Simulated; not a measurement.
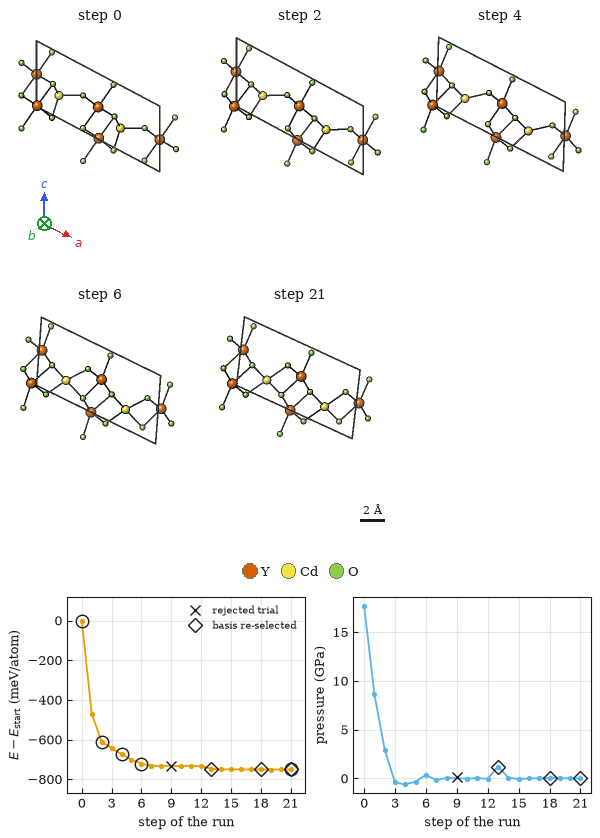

Frames of a relaxation of crystalline Y$_{2}$CdO$_{4}$ (built on the Zr2FeS4-8 type type), marked on the history of the run. A ball-and-stick model of the conventional cell (2 times the calculation's cell), seen along the b axis. Lengths and directions refer to the drawn axes.

Method: DFT, PBEsol, plane waves, PAW. Set-up: plane-wave cutoff 420 eV; k-point mesh 6 × 6 × 4; occupations fermi dirac; smearing width 0.03 eV; no spin polarisation; cell and atoms relaxed; force threshold 0.01 eV/Å; at most 120 steps.

Q: Describe the path.

A: The Cd atom moves most relative to the cell: 0.93 Å along [1 0 −1]. By element the largest moves are Cd 0.93 Å, O 0.65 Å, Y 0.43 Å. The volume changes by +7.4 %, with a 11.947 → 10.916 Å (−8.6 %), b 3.282 → 3.407 Å (+3.8 %), c 5.623 → 5.917 Å (+5.2 %), β 117.9° → 108.1°. Near-neighbour distances that change, for instance: Cd–Y 5.012 → 3.275 Å, Cd–O 3.839 → 2.463 Å, Cd–Y 2.629 → 3.422 Å, Cd–Y 2.640 → 3.275 Å. New near contacts form, among them: Cd–O (3.84 → 2.46 Å). Among the angles between lasting bonds that change: O–Cd–O 107.4° → 180.0°, O–Cd–O 113.6° → 83.1°, O–Y–O 86.8° → 113.4°. The space group (tolerance 0.01 Å) goes from Cm (No. 8) to C2/m (No. 12). The energy falls by 751 meV per atom in 17 accepted moves (21 points after the start). The largest force component goes from 6.9 to 0.0018 eV/Å. The pressure goes from 17.71 to 0.01 GPa. The line search rejected the trial step at point 9 of the run, counted from 0. At 3 points the geometry stayed and the basis and grid were re-selected for the new cell (energy shift of 14.9 meV per atom at most each time). The run took 110 s on 4 threads of Arm Neoverse V1 (shared host), peak memory 0.51 GiB. Energy changes below include the shifts from bases selected anew. From step 0 to 2: an O atom moves most (0.32 Å), volume +12.8 %, energy −610 meV per atom. From step 2 to 4: the Cd atom moves most (0.35 Å), volume +2.2 %, energy −63.5 meV per atom. From step 4 to 6: the Cd atom moves most (0.37 Å), volume −6.3 %, energy −47.2 meV per atom. From step 6 to 21: an O atom moves most (0.13 Å), volume −0.6 %, energy −29.6 meV per atom.

```csv
step,"E − E(0), meV/atom","largest force component, eV/Å","pressure, GPa","volume, Å³/atom",note
0,0.00,6.9325,17.71,13.915,
1,-469.59,1.9322,8.62,14.728,
2,-610.27,0.8953,2.97,15.690,
3,-643.38,0.7332,-0.41,16.325,
4,-673.77,0.4831,-0.61,16.029,
5,-700.20,0.8294,-0.32,15.524,
6,-720.96,0.7293,0.37,15.026,
7,-732.00,0.0831,-0.17,14.895,
8,-732.33,0.0991,0.06,14.851,
9,-731.93,0.1655,0.17,14.884,rejected
10,-732.42,0.0210,0.00,14.886,
11,-732.46,0.0094,0.03,14.878,
12,-732.45,0.0049,-0.02,14.882,
13,-747.38,0.0070,1.23,14.882,"same geometry, new basis"
14,-749.80,0.0545,0.07,14.960,
15,-750.03,0.0284,-0.05,14.955,
16,-750.07,0.0104,0.00,14.944,
17,-750.07,0.0039,0.01,14.945,
18,-750.55,0.0040,0.04,14.945,"same geometry, new basis"
19,-750.62,0.0081,0.04,14.934,
20,-750.60,0.0019,0.01,14.941,
21,-750.58,0.0018,0.01,14.941,"same geometry, new basis"
```
